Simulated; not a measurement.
# Molecular dynamics, with input and output: Ge$_{2}$H$_{5}$ClO (part 1 of 2)

Ge$_{2}$H$_{5}$ClO, computed with RHF/def2-mTZVP.

It belongs to a series of runs on one base structure; here: dynamics from the start. Figures and captions count atoms from 1; the log counts them from 0 in places.

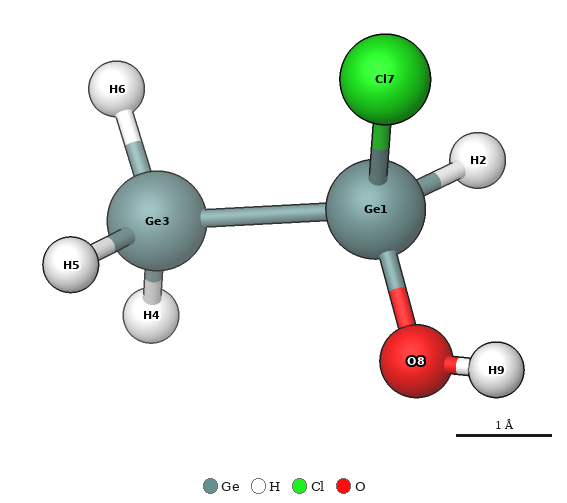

*The input geometry (ball-and-stick view, seen at a tilt; atoms are numbered from 1 in the order of the input). Sticks mark near contacts.*

## Input
```yaml
crystal:
  periodic: [false, false, false]
  atoms:
    - { symbol: Ge, position_ang: [0.093875, -0.10684, 0.167211] }
    - { symbol: H, position_ang: [-0.00383, -0.251021, 1.690146] }
    - { symbol: Ge, position_ang: [2.328846, -0.008343, -0.82211] }
    - { symbol: H, position_ang: [3.059921, -1.325937, -0.540692] }
    - { symbol: H, position_ang: [2.193394, 0.211656, -2.329868] }
    - { symbol: H, position_ang: [3.100796, 1.152165, -0.185316] }
    - { symbol: Cl, position_ang: [-0.985704, 1.738592, -0.273861] }
    - { symbol: O, position_ang: [-0.763335, -1.421044, -0.618911] }
    - { symbol: H, position_ang: [-1.675161, -1.532029, -0.395897] }
basis:
  gaussian: { orbitals: def2-mTZVP }
hamiltonian:
  xc: hf
md:
  timestep: 0.5
  n_steps: 100
  ensemble: nve
  temperature: 2000.0
  initial_velocities: maxwell_boltzmann
  seed: 314288
  masses: [{ species: H, mass: 3.016 }]
```

Hardware: 2 threads of Intel Xeon (Sapphire Rapids), 32 GiB of memory available, shared host.

Launch command:
```bash
dft run input.yaml --threads 2 --pin off --max-ram 3072MiB --backend cpu --events-out ev --progress --plain --runs-dir out
```

## The program's output
```
Engine: dft, x86_64-unknown-linux-gnu
Functional definition: HF
  exchange = exact_x
  correlation = 0
1339 factors; integrals over basis functions are off by at most 5.9e-4 eV
mean field evaluation 1: about -127566.5953 eV, gradient 3.9e1 eV
mean field evaluation 2: about -127566.6357 eV, gradient 3.9e1 eV
mean field evaluation 4: about -127569.8435 eV, gradient 3.1e0 eV
mean field evaluation 8: about -127569.8856 eV, gradient 1.8e-1 eV
mean field -127569.88579064 eV, -4688.1068328317 hartree, gradient 4.4e-5 eV, S^2 0.000000; 0 other end points of the search recorded, 0 dependent functions left out
the calculation of the forces begins
reference -127569.88579064 eV, -4688.1068328317 hartree; 47, 47 occupied and 86, 86 virtual orbitals, 1339 factors
md step     0: t =     0.00 fs  T =  2000.0 K  F+E_penalty+E_count = -127569.88579064 eV  E_kin = 1.809640 eV  conserved = -127568.07615065 eV  (37 SCF iters)
these checks for a lower state are left out or cut short: starts, cluster_reference, orbital_swaps, neighbouring_geometries, increment
1339 factors; integrals over basis functions are off by at most 5.6e-4 eV
mean field evaluation 16: about -127569.8778 eV, gradient 6.8e-4 eV
mean field -127569.87776150 eV, -4688.1065377664 hartree, gradient 1.7e-5 eV, S^2 0.000000; 0 other end points of the search recorded, 0 dependent functions left out
the calculation of the forces begins
reference -127569.87776150 eV, -4688.1065377664 hartree; 47, 47 occupied and 86, 86 virtual orbitals, 1339 factors
md step     1: t =     0.50 fs  T =  1991.1 K  F+E_penalty+E_count = -127569.87776150 eV  E_kin = 1.801629 eV  conserved = -127568.07613256 eV  (38 SCF iters)
[... from here on the SCF iterations and repeated set-up lines of each step are left out, up to the last step ...]
md step     2: t =     1.00 fs  T =  1964.8 K  F+E_penalty+E_count = -127569.85385170 eV  E_kin = 1.777821 eV  conserved = -127568.07603030 eV  (38 SCF iters)
md step     3: t =     1.50 fs  T =  1922.9 K  F+E_penalty+E_count = -127569.81576808 eV  E_kin = 1.739900 eV  conserved = -127568.07586786 eV  (37 SCF iters)
md step     4: t =     2.00 fs  T =  1868.3 K  F+E_penalty+E_count = -127569.76617104 eV  E_kin = 1.690498 eV  conserved = -127568.07567352 eV  (37 SCF iters)
md step     5: t =     2.50 fs  T =  1804.5 K  F+E_penalty+E_count = -127569.70823148 eV  E_kin = 1.632758 eV  conserved = -127568.07547364 eV  (38 SCF iters)
md step     6: t =     3.00 fs  T =  1735.1 K  F+E_penalty+E_count = -127569.64521077 eV  E_kin = 1.569921 eV  conserved = -127568.07528958 eV  (37 SCF iters)
md step     7: t =     3.50 fs  T =  1663.3 K  F+E_penalty+E_count = -127569.58011382 eV  E_kin = 1.504977 eV  conserved = -127568.07513671 eV  (38 SCF iters)
md step     8: t =     4.00 fs  T =  1591.9 K  F+E_penalty+E_count = -127569.51543417 eV  E_kin = 1.440409 eV  conserved = -127568.07502511 eV  (38 SCF iters)
md step     9: t =     4.50 fs  T =  1523.0 K  F+E_penalty+E_count = -127569.45298890 eV  E_kin = 1.378030 eV  conserved = -127568.07495919 eV  (38 SCF iters)
md step    10: t =     5.00 fs  T =  1457.6 K  F+E_penalty+E_count = -127569.39384119 eV  E_kin = 1.318902 eV  conserved = -127568.07493887 eV  (38 SCF iters)
md step    11: t =     5.50 fs  T =  1396.2 K  F+E_penalty+E_count = -127569.33830458 eV  E_kin = 1.263346 eV  conserved = -127568.07495887 eV  (39 SCF iters)
md step    12: t =     6.00 fs  T =  1338.4 K  F+E_penalty+E_count = -127569.28603340 eV  E_kin = 1.211025 eV  conserved = -127568.07500818 eV  (39 SCF iters)
md step    13: t =     6.50 fs  T =  1283.3 K  F+E_penalty+E_count = -127569.23620446 eV  E_kin = 1.161135 eV  conserved = -127568.07506978 eV  (39 SCF iters)
md step    14: t =     7.00 fs  T =  1229.7 K  F+E_penalty+E_count = -127569.18779047 eV  E_kin = 1.112668 eV  conserved = -127568.07512204 eV  (39 SCF iters)
md step    15: t =     7.50 fs  T =  1176.8 K  F+E_penalty+E_count = -127569.13990580 eV  E_kin = 1.064764 eV  conserved = -127568.07514188 eV  (38 SCF iters)
md step    16: t =     8.00 fs  T =  1124.0 K  F+E_penalty+E_count = -127569.09217234 eV  E_kin = 1.017063 eV  conserved = -127568.07510971 eV  (38 SCF iters)
md step    17: t =     8.50 fs  T =  1072.0 K  F+E_penalty+E_count = -127569.04501630 eV  E_kin = 0.969998 eV  conserved = -127568.07501836 eV  (37 SCF iters)
md step    18: t =     9.00 fs  T =  1022.2 K  F+E_penalty+E_count = -127568.99977257 eV  E_kin = 0.924893 eV  conserved = -127568.07487998 eV  (37 SCF iters)
md step    19: t =     9.50 fs  T =   976.7 K  F+E_penalty+E_count = -127568.95849268 eV  E_kin = 0.883765 eV  conserved = -127568.07472787 eV  (37 SCF iters)
md step    20: t =    10.00 fs  T =   938.1 K  F+E_penalty+E_count = -127568.92343431 eV  E_kin = 0.848824 eV  conserved = -127568.07460991 eV  (36 SCF iters)
md step    21: t =    10.50 fs  T =   908.2 K  F+E_penalty+E_count = -127568.89634533 eV  E_kin = 0.821775 eV  conserved = -127568.07457077 eV  (36 SCF iters)
md step    22: t =    11.00 fs  T =   887.6 K  F+E_penalty+E_count = -127568.87779347 eV  E_kin = 0.803160 eV  conserved = -127568.07463395 eV  (36 SCF iters)
md step    23: t =    11.50 fs  T =   875.3 K  F+E_penalty+E_count = -127568.86681711 eV  E_kin = 0.792027 eV  conserved = -127568.07479052 eV  (36 SCF iters)
md step    24: t =    12.00 fs  T =   868.7 K  F+E_penalty+E_count = -127568.86105976 eV  E_kin = 0.786057 eV  conserved = -127568.07500235 eV  (37 SCF iters)
md step    25: t =    12.50 fs  T =   864.4 K  F+E_penalty+E_count = -127568.85734034 eV  E_kin = 0.782122 eV  conserved = -127568.07521822 eV  (36 SCF iters)
md step    26: t =    13.00 fs  T =   858.8 K  F+E_penalty+E_count = -127568.85242866 eV  E_kin = 0.777037 eV  conserved = -127568.07539175 eV  (38 SCF iters)
md step    27: t =    13.50 fs  T =   849.1 K  F+E_penalty+E_count = -127568.84375188 eV  E_kin = 0.768257 eV  conserved = -127568.07549466 eV  (38 SCF iters)
md step    28: t =    14.00 fs  T =   833.7 K  F+E_penalty+E_count = -127568.82983741 eV  E_kin = 0.754318 eV  conserved = -127568.07551904 eV  (38 SCF iters)
md step    29: t =    14.50 fs  T =   812.3 K  F+E_penalty+E_count = -127568.81044513 eV  E_kin = 0.734972 eV  conserved = -127568.07547339 eV  (38 SCF iters)
md step    30: t =    15.00 fs  T =   785.9 K  F+E_penalty+E_count = -127568.78644782 eV  E_kin = 0.711074 eV  conserved = -127568.07537427 eV  (38 SCF iters)
md step    31: t =    15.50 fs  T =   756.3 K  F+E_penalty+E_count = -127568.75957159 eV  E_kin = 0.684331 eV  conserved = -127568.07524089 eV  (38 SCF iters)
md step    32: t =    16.00 fs  T =   726.1 K  F+E_penalty+E_count = -127568.73208891 eV  E_kin = 0.656998 eV  conserved = -127568.07509108 eV  (38 SCF iters)
md step    33: t =    16.50 fs  T =   698.0 K  F+E_penalty+E_count = -127568.70652478 eV  E_kin = 0.631584 eV  conserved = -127568.07494058 eV  (38 SCF iters)
md step    34: t =    17.00 fs  T =   674.8 K  F+E_penalty+E_count = -127568.68539562 eV  E_kin = 0.610593 eV  conserved = -127568.07480292 eV  (38 SCF iters)
md step    35: t =    17.50 fs  T =   659.0 K  F+E_penalty+E_count = -127568.67098101 eV  E_kin = 0.596291 eV  conserved = -127568.07469047 eV  (38 SCF iters)
md step    36: t =    18.00 fs  T =   652.6 K  F+E_penalty+E_count = -127568.66512091 eV  E_kin = 0.590506 eV  conserved = -127568.07461441 eV  (38 SCF iters)
md step    37: t =    18.50 fs  T =   657.0 K  F+E_penalty+E_count = -127568.66904032 eV  E_kin = 0.594457 eV  conserved = -127568.07458334 eV  (38 SCF iters)
md step    38: t =    19.00 fs  T =   672.6 K  F+E_penalty+E_count = -127568.68321988 eV  E_kin = 0.608618 eV  conserved = -127568.07460158 eV  (39 SCF iters)
md step    39: t =    19.50 fs  T =   699.2 K  F+E_penalty+E_count = -127568.70734200 eV  E_kin = 0.632676 eV  conserved = -127568.07466611 eV  (37 SCF iters)
md step    40: t =    20.00 fs  T =   735.6 K  F+E_penalty+E_count = -127568.74035046 eV  E_kin = 0.665585 eV  conserved = -127568.07476529 eV  (38 SCF iters)
md step    41: t =    20.50 fs  T =   780.0 K  F+E_penalty+E_count = -127568.78064461 eV  E_kin = 0.705766 eV  conserved = -127568.07487896 eV  (38 SCF iters)
md step    42: t =    21.00 fs  T =   830.5 K  F+E_penalty+E_count = -127568.82639761 eV  E_kin = 0.751415 eV  conserved = -127568.07498242 eV  (38 SCF iters)
md step    43: t =    21.50 fs  T =   885.1 K  F+E_penalty+E_count = -127568.87593419 eV  E_kin = 0.800880 eV  conserved = -127568.07505436 eV  (38 SCF iters)
md step    44: t =    22.00 fs  T =   942.7 K  F+E_penalty+E_count = -127568.92804955 eV  E_kin = 0.852963 eV  conserved = -127568.07508634 eV  (38 SCF iters)
md step    45: t =    22.50 fs  T =  1002.5 K  F+E_penalty+E_count = -127568.98212865 eV  E_kin = 0.907039 eV  conserved = -127568.07508927 eV  (38 SCF iters)
md step    46: t =    23.00 fs  T =  1064.2 K  F+E_penalty+E_count = -127569.03796986 eV  E_kin = 0.962876 eV  conserved = -127568.07509374 eV  (38 SCF iters)
md step    47: t =    23.50 fs  T =  1127.5 K  F+E_penalty+E_count = -127569.09532865 eV  E_kin = 1.020191 eV  conserved = -127568.07513725 eV  (37 SCF iters)
md step    48: t =    24.00 fs  T =  1191.5 K  F+E_penalty+E_count = -127569.15335902 eV  E_kin = 1.078112 eV  conserved = -127568.07524680 eV  (38 SCF iters)
md step    49: t =    24.50 fs  T =  1254.2 K  F+E_penalty+E_count = -127569.21021903 eV  E_kin = 1.134796 eV  conserved = -127568.07542340 eV  (38 SCF iters)
md step    50: t =    25.00 fs  T =  1312.3 K  F+E_penalty+E_count = -127569.26306719 eV  E_kin = 1.187429 eV  conserved = -127568.07563831 eV  (38 SCF iters)
md step    51: t =    25.50 fs  T =  1362.3 K  F+E_penalty+E_count = -127569.30849911 eV  E_kin = 1.232654 eV  conserved = -127568.07584466 eV  (38 SCF iters)
md step    52: t =    26.00 fs  T =  1400.6 K  F+E_penalty+E_count = -127569.34326022 eV  E_kin = 1.267264 eV  conserved = -127568.07599573 eV  (38 SCF iters)
md step    53: t =    26.50 fs  T =  1424.5 K  F+E_penalty+E_count = -127569.36496007 eV  E_kin = 1.288900 eV  conserved = -127568.07606028 eV  (38 SCF iters)
md step    54: t =    27.00 fs  T =  1432.9 K  F+E_penalty+E_count = -127569.37255042 eV  E_kin = 1.296520 eV  conserved = -127568.07603042 eV  (38 SCF iters)
md step    55: t =    27.50 fs  T =  1426.3 K  F+E_penalty+E_count = -127569.36645885 eV  E_kin = 1.290540 eV  conserved = -127568.07591858 eV  (38 SCF iters)
md step    56: t =    28.00 fs  T =  1406.5 K  F+E_penalty+E_count = -127569.34841317 eV  E_kin = 1.272664 eV  conserved = -127568.07574885 eV  (38 SCF iters)
md step    57: t =    28.50 fs  T =  1376.5 K  F+E_penalty+E_count = -127569.32107181 eV  E_kin = 1.245523 eV  conserved = -127568.07554924 eV  (38 SCF iters)
md step    58: t =    29.00 fs  T =  1339.8 K  F+E_penalty+E_count = -127569.28758358 eV  E_kin = 1.212238 eV  conserved = -127568.07534595 eV  (38 SCF iters)
md step    59: t =    29.50 fs  T =  1299.7 K  F+E_penalty+E_count = -127569.25117018 eV  E_kin = 1.176010 eV  conserved = -127568.07516013 eV  (38 SCF iters)
md step    60: t =    30.00 fs  T =  1259.7 K  F+E_penalty+E_count = -127569.21478306 eV  E_kin = 1.139776 eV  conserved = -127568.07500690 eV  (38 SCF iters)
md step    61: t =    30.50 fs  T =  1222.3 K  F+E_penalty+E_count = -127569.18085199 eV  E_kin = 1.105956 eV  conserved = -127568.07489593 eV  (39 SCF iters)
md step    62: t =    31.00 fs  T =  1189.5 K  F+E_penalty+E_count = -127569.15112272 eV  E_kin = 1.076291 eV  conserved = -127568.07483201 eV  (39 SCF iters)
md step    63: t =    31.50 fs  T =  1162.4 K  F+E_penalty+E_count = -127569.12657641 eV  E_kin = 1.051761 eV  conserved = -127568.07481537 eV  (39 SCF iters)
md step    64: t =    32.00 fs  T =  1141.2 K  F+E_penalty+E_count = -127569.10742625 eV  E_kin = 1.032585 eV  conserved = -127568.07484166 eV  (39 SCF iters)
md step    65: t =    32.50 fs  T =  1125.4 K  F+E_penalty+E_count = -127569.09319166 eV  E_kin = 1.018291 eV  conserved = -127568.07490110 eV  (39 SCF iters)
md step    66: t =    33.00 fs  T =  1113.9 K  F+E_penalty+E_count = -127569.08285720 eV  E_kin = 1.007878 eV  conserved = -127568.07497935 eV  (39 SCF iters)
md step    67: t =    33.50 fs  T =  1105.3 K  F+E_penalty+E_count = -127569.07511394 eV  E_kin = 1.000058 eV  conserved = -127568.07505619 eV  (38 SCF iters)
md step    68: t =    34.00 fs  T =  1098.1 K  F+E_penalty+E_count = -127569.06867715 eV  E_kin = 0.993567 eV  conserved = -127568.07510978 eV  (39 SCF iters)
md step    69: t =    34.50 fs  T =  1091.4 K  F+E_penalty+E_count = -127569.06263369 eV  E_kin = 0.987513 eV  conserved = -127568.07512094 eV  (38 SCF iters)
md step    70: t =    35.00 fs  T =  1084.9 K  F+E_penalty+E_count = -127569.05674171 eV  E_kin = 0.981663 eV  conserved = -127568.07507883 eV  (38 SCF iters)
md step    71: t =    35.50 fs  T =  1079.3 K  F+E_penalty+E_count = -127569.05157827 eV  E_kin = 0.976587 eV  conserved = -127568.07499100 eV  (38 SCF iters)
md step    72: t =    36.00 fs  T =  1075.9 K  F+E_penalty+E_count = -127569.04841934 eV  E_kin = 0.973535 eV  conserved = -127568.07488458 eV  (39 SCF iters)
md step    73: t =    36.50 fs  T =  1076.5 K  F+E_penalty+E_count = -127569.04881771 eV  E_kin = 0.974015 eV  conserved = -127568.07480273 eV  (40 SCF iters)
md step    74: t =    37.00 fs  T =  1082.2 K  F+E_penalty+E_count = -127569.05395427 eV  E_kin = 0.979165 eV  conserved = -127568.07478972 eV  (39 SCF iters)
md step    75: t =    37.50 fs  T =  1093.2 K  F+E_penalty+E_count = -127569.06397918 eV  E_kin = 0.989107 eV  conserved = -127568.07487189 eV  (39 SCF iters)
md step    76: t =    38.00 fs  T =  1108.0 K  F+E_penalty+E_count = -127569.07761752 eV  E_kin = 1.002572 eV  conserved = -127568.07504557 eV  (38 SCF iters)
md step    77: t =    38.50 fs  T =  1123.9 K  F+E_penalty+E_count = -127569.09222982 eV  E_kin = 1.016953 eV  conserved = -127568.07527668 eV  (38 SCF iters)
md step    78: t =    39.00 fs  T =  1137.0 K  F+E_penalty+E_count = -127569.10433086 eV  E_kin = 1.028818 eV  conserved = -127568.07551264 eV  (38 SCF iters)
md step    79: t =    39.50 fs  T =  1143.5 K  F+E_penalty+E_count = -127569.11037971 eV  E_kin = 1.034677 eV  conserved = -127568.07570248 eV  (38 SCF iters)
md step    80: t =    40.00 fs  T =  1140.3 K  F+E_penalty+E_count = -127569.10756029 eV  E_kin = 1.031750 eV  conserved = -127568.07581072 eV  (38 SCF iters)
md step    81: t =    40.50 fs  T =  1125.6 K  F+E_penalty+E_count = -127569.09433225 eV  E_kin = 1.018509 eV  conserved = -127568.07582321 eV  (38 SCF iters)
md step    82: t =    41.00 fs  T =  1099.6 K  F+E_penalty+E_count = -127569.07065697 eV  E_kin = 0.994912 eV  conserved = -127568.07574499 eV  (38 SCF iters)
md step    83: t =    41.50 fs  T =  1063.6 K  F+E_penalty+E_count = -127569.03792606 eV  E_kin = 0.962332 eV  conserved = -127568.07559373 eV  (38 SCF iters)
md step    84: t =    42.00 fs  T =  1020.4 K  F+E_penalty+E_count = -127568.99868486 eV  E_kin = 0.923291 eV  conserved = -127568.07539374 eV  (39 SCF iters)
md step    85: t =    42.50 fs  T =   973.8 K  F+E_penalty+E_count = -127568.95624716 eV  E_kin = 0.881076 eV  conserved = -127568.07517090 eV  (38 SCF iters)
md step    86: t =    43.00 fs  T =   927.6 K  F+E_penalty+E_count = -127568.91427508 eV  E_kin = 0.839324 eV  conserved = -127568.07495091 eV  (39 SCF iters)
md step    87: t =    43.50 fs  T =   885.9 K  F+E_penalty+E_count = -127568.87636397 eV  E_kin = 0.801606 eV  conserved = -127568.07475759 eV  (38 SCF iters)
md step    88: t =    44.00 fs  T =   852.2 K  F+E_penalty+E_count = -127568.84565798 eV  E_kin = 0.771046 eV  conserved = -127568.07461179 eV  (28 SCF iters)
md step    89: t =    44.50 fs  T =   828.9 K  F+E_penalty+E_count = -127568.82451691 eV  E_kin = 0.749987 eV  conserved = -127568.07452999 eV  (29 SCF iters)
```

The run behind this (9 atoms in its input) needed 4.8 min of wall time on 2 threads of Intel Xeon Platinum 8488C (Sapphire Rapids). The machine was shared, and the program was a development build.
